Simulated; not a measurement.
# Run report: C2H4O2, frequency calculation

The run: frequency calculation of C2H4O2, SMILES CC(=O)O. Method and program: HF/3-21G, RHF.

The geometry was optimised with HF/3-21G. Figures and captions count atoms from 1; the log counts them from 0 in places.

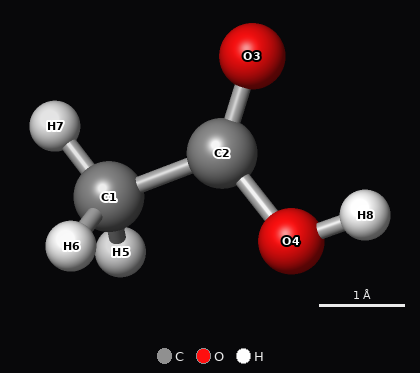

Figure 1. The structure (ball-and-stick view, seen at a tilt; atoms are numbered from 1 in the order of the input). Bond lengths as drawn: C–C 1.50 Å, C–H 1.08 Å, C–O 1.20 to 1.36 Å and H–O 0.97 Å.

**Summary**

```tsv
quantity	value
outcome	converged
total energy	−226.534224 hartree
basis functions	44
largest force	0.001 eV/Å
zero-point energy	0.065955 hartree
dipole moment	1.65 D
wavenumbers, lowest and highest	123 and 3869 cm⁻¹
hardware	1 thread of Arm Neoverse V1, 24 GiB of memory available, shared host
wall time	15 s
peak memory	0.079 GiB
```

**The input**
```yaml
basis:
  gaussian:
    orbitals: 3-21G.json
crystal:
  periodic: [false, false, false]
  atoms:
    - {symbol: C, position_ang: [-0.013203, 0.936990, -0.240333]}
    - {symbol: C, position_ang: [0.323112, -0.462030, 0.174688]}
    - {symbol: O, position_ang: [1.402471, -0.895377, 0.476251]}
    - {symbol: O, position_ang: [-0.793035, -1.239259, 0.174090]}
    - {symbol: H, position_ang: [-0.452397, 0.921657, -1.229736]}
    - {symbol: H, position_ang: [-0.749102, 1.345806, 0.440373]}
    - {symbol: H, position_ang: [0.878867, 1.541934, -0.235504]}
    - {symbol: H, position_ang: [-0.596712, -2.149821, 0.439969]}
phonons:
  temperatures: {t_min: 298.15, t_max: 298.15, t_step: 1}
hamiltonian:
  xc: hf
```

Launched with:
```bash
dft run job.yaml --threads 1 --pin off --max-ram 3480MiB --events-out events.jsonl --progress --plain --runs-dir runs
```

**Log**
```
Functional definition: HF
  name "HF"
  exchange = exact_x
  correlation = 0
545 factors; integrals over basis functions are off by at most 5.5e-4 eV
mean field evaluation 1: about -6161.0791 eV, gradient 3.9e1 eV
mean field evaluation 2: about -6161.0801 eV, gradient 3.9e1 eV
mean field evaluation 4: about -6164.2620 eV, gradient 3.4e0 eV
mean field evaluation 8: about -6164.3106 eV, gradient 6.5e-2 eV
mean field -6164.31025614 eV, -226.5342235937 hartree, gradient 1.1e-5 eV, S^2 0.000000; 0 other end points of the search recorded, 0 dependent functions left out
the calculation of the forces begins
reference -6164.31025614 eV, -226.5342235937 hartree; 16, 16 occupied and 28, 28 virtual orbitals, 545 factors
these checks for a lower state are left out or cut short: stability, starts, cluster_reference, orbital_swaps, neighbouring_geometries, increment
545 factors; integrals over basis functions are off by at most 5.5e-4 eV
mean field evaluation 16: about -6164.3101 eV, gradient 4.1e-6 eV
mean field -6164.31005271 eV, -226.5342161177 hartree, gradient 1.2e-6 eV, S^2 0.000000; 0 other end points of the search recorded, 0 dependent functions left out
[... from here on the field's lines of each further geometry are left out, up to the last ...]
the calculation of the forces begins
reference -6164.31024064 eV, -226.5342230238 hartree; 16, 16 occupied and 28, 28 virtual orbitals, 545 factors
these checks for a lower state are left out or cut short: stability, starts, cluster_reference, orbital_swaps, neighbouring_geometries, increment
545 factors; integrals over basis functions are off by at most 5.5e-4 eV
mean field -6164.31023948 eV, -226.5342229814 hartree, gradient 1.2e-6 eV, S^2 0.000000; 0 other end points of the search recorded, 0 dependent functions left out
the calculation of the forces begins
reference -6164.31023948 eV, -226.5342229814 hartree; 16, 16 occupied and 28, 28 virtual orbitals, 545 factors
Total energy: -6164.31025614 eV, -226.5342235937 hartree
Atom 0 at    -0.013203     0.936990    -0.240333 Å, force     0.000375     0.000559    -0.000093 eV/Å
Atom 1 at     0.323112    -0.462030     0.174688 Å, force    -0.000597    -0.000080     0.000244 eV/Å
Atom 2 at     1.402471    -0.895377     0.476251 Å, force     0.000400    -0.000062    -0.000090 eV/Å
Atom 3 at    -0.793035    -1.239259     0.174090 Å, force     0.000270    -0.000148    -0.000373 eV/Å
Atom 4 at    -0.452397     0.921657    -1.229736 Å, force     0.000040    -0.000038    -0.000148 eV/Å
Atom 5 at    -0.749102     1.345806     0.440373 Å, force     0.000049    -0.000029     0.000182 eV/Å
Atom 6 at     0.878867     1.541934    -0.235504 Å, force    -0.000376    -0.000243     0.000013 eV/Å
Atom 7 at    -0.596712    -2.149821     0.439969 Å, force    -0.000161     0.000040     0.000264 eV/Å
Dipole moment:    -0.315365     0.108428    -0.083609 e Å
Vibrations: 123.02 434.27 581.06 615.51 698.24 897.51 1103.64 1205.34 1284.01 1476.28 1570.09 1632.16 1644.23 1970.03 3228.33 3284.51 3333.54 3869.20 cm⁻¹, zero-point energy 1.794731 eV
```

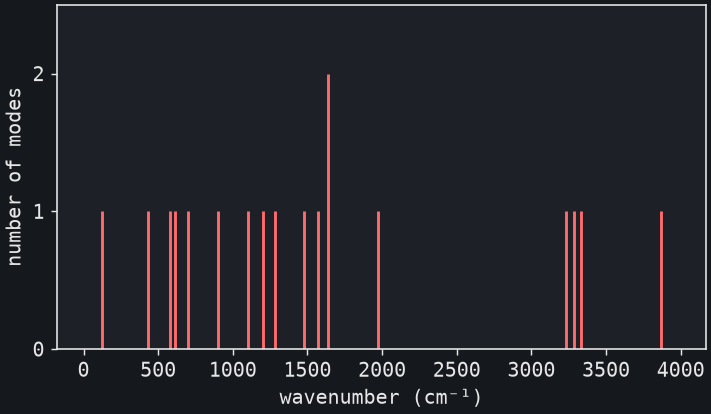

Figure 2. Harmonic vibrational wavenumbers from the force constants; neighbouring modes closer than 17 cm⁻¹ are counted in one stick. 18 modes from 123 to 3869 cm⁻¹, none imaginary.

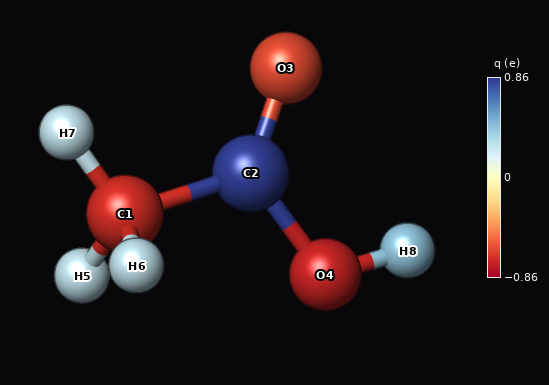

Figure 3. Mulliken charges, as the colour of each atom (ball-and-stick view, seen at a tilt; atoms are numbered from 1 in the order of the input). By element: C −0.68 to +0.82, O −0.71 to −0.60 and H +0.25 to +0.41 e.
